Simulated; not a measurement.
# Which metal contacts 2H-MoTe2? The Schottky-Mott estimate

If a metal and one layer of 2H-MoTe2 lined up by their vacuum levels alone, the barrier for electrons would be the work function less the affinity, and that for holes the ionisation energy less the work function. What does that give for common contact metals?

How it was computed: unnamed code, plane waves with PAW datasets (the program's set soft_2), PBE. Layers: cell and atoms relaxed with a dispersion term, band edges read against the vacuum level. Here the gap is 1.19 eV, the ionisation energy 4.83 eV and the affinity 3.64 eV. Metals: relaxed slabs of 7 layers at the tabulated experimental lattice constant, Fermi-Dirac smearing of 0.1 eV, Ni with spin. Labels allow 0.1 eV either way.

What came out:

```
   metal  work function (eV)  barrier for electrons (eV)  barrier for holes (eV)             by the rule
Sc(0001)                3.59                       −0.05                    1.24  at the conduction edge
 Al(111)                4.03                        0.39                    0.80       favours electrons
Hf(0001)                4.33                        0.69                    0.50                 mid-gap
Ti(0001)                4.37                        0.73                    0.46           favours holes
 Ag(111)                4.49                        0.85                    0.34           favours holes
 Mo(110)                4.56                        0.92                    0.27           favours holes
 Cu(111)                4.82                        1.18                    0.01     at the valence edge
  W(110)                4.84                        1.20                   −0.01     at the valence edge
Ru(0001)                5.01                        1.37                   −0.18    no barrier for holes
 Ni(111)                5.06                        1.42                   −0.23    no barrier for holes
 Pd(111)                5.24                        1.60                   −0.41    no barrier for holes
 Au(111)                5.27                        1.63                   −0.44    no barrier for holes
 Pt(111)                5.71                        2.07                   −0.88    no barrier for holes
```

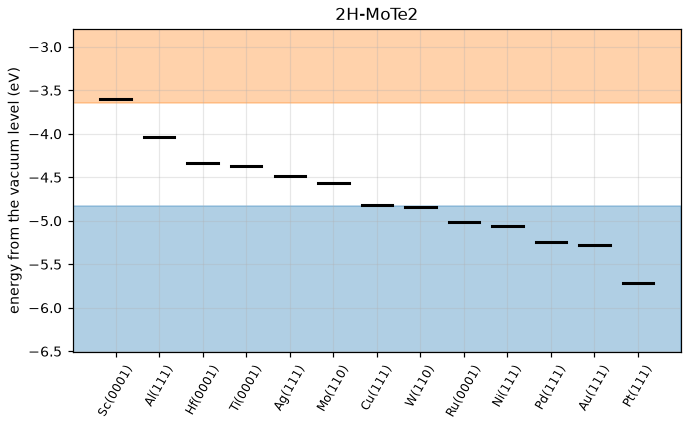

Fermi levels of the metals (black) against the layer's valence band (blue) and conduction band (orange).

What this shows: By the rule the Fermi level lies over the conduction edge for 1, inside the gap for 6 and under the valence edge for 6 of the 13 metals. The middle of the gap lies 4.24 eV under the vacuum level: metals with a smaller work function favour electrons, those with a larger one holes. Worked for Cu(111): 4.82 − 3.64 = 1.18 eV and 4.83 − 4.82 = 0.01 eV, which add up to the gap, 1.19 eV.

**Limits.** This is the limit without any interaction. A real contact lowers the metal's work function by compressing its electron tail, moves charge and can pin the Fermi level, so barriers at bonded contacts depend far less on the metal; van der Waals contacts come nearer to the rule. The layer is built from a prototype, and its stability was not tested. PBE gaps usually lie under quasiparticle gaps, which makes the two barriers together too small, and a missing barrier can be an artefact of that. Spin-orbit coupling is left out; in such layers it splits the valence bands and can move the edges by a tenth of an eV or more. The table is a selection: not every member that was run is listed.

Wall times in the study that this comes from, which may hold more runs than are used here, on shared hosts:

| run | level | formula | atoms | k-mesh | cutoff | hardware | runs | wall time |
| --- | --- | --- | --- | --- | --- | --- | --- | --- |
| cell relaxation | PBE-D4 | Te2Mo | 3 | 12×12×1 | 420 eV | 2 threads of Arm Neoverse N1 | 1 | 96 s |
| SCF, bands and DOS | PBE-D4 | Te2Mo | 3 | 18×18×1 | 420 eV | 2 threads of Arm Neoverse N1 | 2 | 50 to 56 s each |
| SCF and bands | PBE-D4 | Te2Mo | 3 | 18×18×1 | 420 eV | 2 threads of Arm Neoverse N1 | 4 | 38 to 41 s each |
| SCF | PBE | Sc | 7 | 14×14×1 | 420 eV to 1350 eV | 2 threads of Intel Xeon 6975P-C (Granite Rapids) | 3 | 40 s to 3.2 min each |
| SCF | LDA | Sc | 7 | 14×14×1 | 420 eV to 1061.2 eV | 2 threads of Intel Xeon 6975P-C (Granite Rapids) | 2 | 42 s to 3.1 min each |
| SCF | PBEsol | Sc | 7 | 14×14×1 | 420 eV | 2 threads of Intel Xeon 6975P-C (Granite Rapids) | 1 | 42 s |
| SCF | RPBE | Sc | 7 | 14×14×1 | 420 eV | 2 threads of Intel Xeon 6975P-C (Granite Rapids) | 1 | 43 s |
| SCF | r2SCAN | Sc | 7 | 14×14×1 | 500 eV | 2 threads of Intel Xeon 6975P-C (Granite Rapids) | 1 | 67 s |
| relaxation of atoms | PBE | Sc | 7 | 14×14×1 | 420 eV | 2 threads of Intel Xeon 6975P-C (Granite Rapids) | 1 | 50 s |
| SCF | PBE | Al | 7 | 16×16×1 | 420 eV to 570 eV | 2 threads of Arm Neoverse V2 | 3 | 8.6 to 12 s each |
| SCF | LDA | Al | 7 | 16×16×1 | 420 eV to 598.7 eV | 2 threads of Arm Neoverse V2 | 2 | 8.1 to 12 s each |
| SCF | PBEsol | Al | 7 | 16×16×1 | 420 eV | 2 threads of Arm Neoverse V2 | 1 | 7.6 s |
| SCF | RPBE | Al | 7 | 16×16×1 | 420 eV | 2 threads of Arm Neoverse V2 | 1 | 7.6 s |
| SCF | r2SCAN | Al | 7 | 16×16×1 | 500 eV | 2 threads of Arm Neoverse V2 | 1 | 16 s |
| relaxation of atoms | PBE | Al | 7 | 16×16×1 | 420 eV | 2 threads of Arm Neoverse V2 | 1 | 13 s |
| SCF | PBE | Hf | 7 | 15×15×1 | 420 eV to 1230 eV | 4 threads of Intel Xeon 6975P-C (Granite Rapids) | 3 | 51 s to 2.9 min each |
| SCF | LDA | Hf | 7 | 15×15×1 | 420 eV to 789.1 eV | 4 threads of Intel Xeon 6975P-C (Granite Rapids) | 2 | 45 to 48 s each |
| SCF | PBEsol | Hf | 7 | 15×15×1 | 420 eV | 4 threads of Intel Xeon 6975P-C (Granite Rapids) | 1 | 49 s |
| SCF | RPBE | Hf | 7 | 15×15×1 | 420 eV | 4 threads of Intel Xeon 6975P-C (Granite Rapids) | 1 | 49 s |
| SCF | r2SCAN | Hf | 7 | 15×15×1 | 500 eV | 4 threads of Intel Xeon 6975P-C (Granite Rapids) | 1 | 85 s |
| relaxation of atoms | PBE | Hf | 7 | 15×15×1 | 420 eV | 4 threads of Intel Xeon 6975P-C (Granite Rapids) | 1 | 2.8 min |
| SCF | PBE, spin-orbit | Hf | 7 | 15×15×1 | 420 eV | 4 threads of Intel Xeon 6975P-C (Granite Rapids) | 1 | 5.3 min |
| SCF | PBE | Ti | 7 | 16×16×1 | 420 eV to 1230 eV | 2 threads of Arm Neoverse N1 | 3 | 63 s to 7.6 min each |
| SCF | LDA | Ti | 7 | 16×16×1 | 420 eV to 1142.9 eV | 2 threads of Arm Neoverse N1 | 2 | 63 s to 6.5 min each |
| SCF | PBEsol | Ti | 7 | 16×16×1 | 420 eV | 2 threads of Arm Neoverse N1 | 1 | 62 s |
| SCF | RPBE | Ti | 7 | 16×16×1 | 420 eV | 2 threads of Arm Neoverse N1 | 1 | 60 s |
| SCF | r2SCAN | Ti | 7 | 16×16×1 | 500 eV | 2 threads of Arm Neoverse N1 | 1 | 2.1 min |
| relaxation of atoms | PBE | Ti | 7 | 16×16×1 | 420 eV | 2 threads of Arm Neoverse N1 | 1 | 3.1 min |
| SCF | PBE | various | 7 | 16×16×1 to 18×18×1 | 420 eV to 1800 eV | 4 threads of Arm Neoverse N1 | 24 | 37 s to 23 min each |
| SCF | LDA | various | 7 | 16×16×1 to 18×18×1 | 420 eV to 1251.7 eV | 4 threads of Arm Neoverse N1 | 16 | 36 s to 5.9 min each |
| SCF | PBEsol | various | 7 | 16×16×1 to 18×18×1 | 420 eV | 4 threads of Arm Neoverse N1 | 8 | 37 s to 1.7 min each |
| SCF | RPBE | various | 7 | 16×16×1 to 18×18×1 | 420 eV | 4 threads of Arm Neoverse N1 | 8 | 36 s to 1.7 min each |
| SCF | r2SCAN | various | 7 | 16×16×1 to 18×18×1 | 500 eV | 4 threads of Arm Neoverse N1 | 8 | 73 s to 3.1 min each |
| relaxation of atoms | PBE | various | 7 | 16×16×1 to 18×18×1 | 420 eV | 4 threads of Arm Neoverse N1 | 8 | 82 s to 4.4 min each |
| SCF | PBE, spin-orbit | various | 7 | 16×16×1 to 17×17×1 | 420 eV | 4 threads of Arm Neoverse N1 | 7 | 4.8 to 13 min each |
| SCF | PBE, spin-polarised | Ni | 7 | 19×19×1 | 420 eV to 1400 eV | 4 threads of Arm Neoverse N1 | 2 | 2.9 to 15 min each |
| SCF | LDA, spin-polarised | Ni | 7 | 19×19×1 | 420 eV to 1333.4 eV | 4 threads of Arm Neoverse N1 | 2 | 3.7 to 14 min each |
| SCF | PBEsol, spin-polarised | Ni | 7 | 19×19×1 | 420 eV | 4 threads of Arm Neoverse N1 | 1 | 2.9 min |
| SCF | RPBE, spin-polarised | Ni | 7 | 19×19×1 | 420 eV | 4 threads of Arm Neoverse N1 | 1 | 2.8 min |
| SCF | r2SCAN, spin-polarised | Ni | 7 | 19×19×1 | 500 eV | 4 threads of Arm Neoverse N1 | 1 | 34 min |
| relaxation of atoms | PBE, spin-polarised | Ni | 7 | 19×19×1 | 420 eV | 4 threads of Arm Neoverse N1 | 1 | 4.9 min |

[Logs are printed without paths, hosts, clocks, repeated set-up lines and the standing remarks that a program may print on its own settings, such as how far it seeks lower states.]
